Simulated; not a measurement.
Input

```
crystal:
  periodic: [false, false, false]
  atoms:
    - {symbol: O, position_ang: [0.948347, -0.620182, -2.386604]}
    - {symbol: C, position_ang: [-0.046137, -0.030024, -2.421542]}
    - {symbol: O, position_ang: [-1.040065, 0.559380, -2.471670]}
    - {symbol: As, position_ang: [-0.022446, 0.046622, 1.193383]}
    - {symbol: H, position_ang: [1.181072, 0.587535, 1.948050]}
    - {symbol: H, position_ang: [-1.002146, 0.706081, 2.150119]}
    - {symbol: H, position_ang: [-0.018623, -1.249213, 1.988163]}
basis:
  gaussian: {orbitals: "def2-TZVPPD.json"}
hamiltonian: {xc: pbe0, dispersion: d4}
output: {orbitals: {seedname: orbitals}}
```

Run with:

```sh
dft run in.yaml --threads 4 --pin off --events-out ev --progress --plain --max-ram 9574MiB
```

Geometry: PBE0-D4/def2-TZVP.

Level of theory: RKS PBE0-D4/def2-TZVPPD.

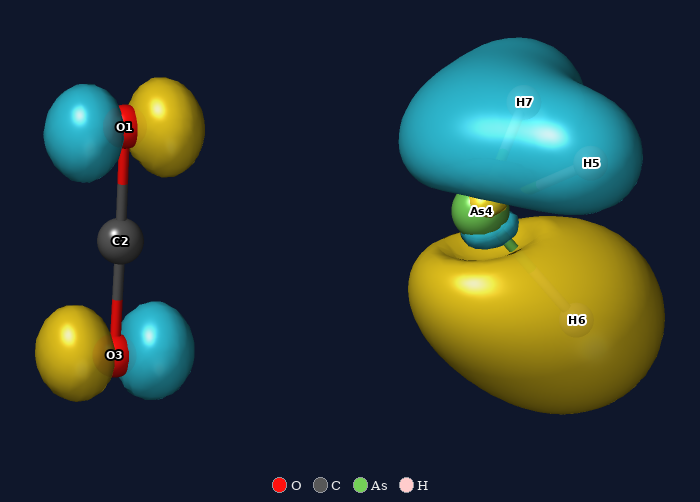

CO₂···AsH₃ (SMILES O=C=O.[AsH3]). The HOMO−1 at ±0.15 Å⁻³ᐟ² (yellow and cyan are the two phases), seen at a tilt.

> Where does this orbital lie, and at what energy?

Its weight (Hirshfeld) is mainly on As4 (about 45 %), H6 (about 25 %), H5 (about 10 %), H7 (about 10 %) and O1 (about 5 %). Its energy is −10.40 eV.

The PBE0-D4/def2-TZVPPD run behind this (7 atoms in its input) took 2.2 s (wall time) on 4 threads of Arm Neoverse V2. The host was shared, so the time is rough. The program was a development build.
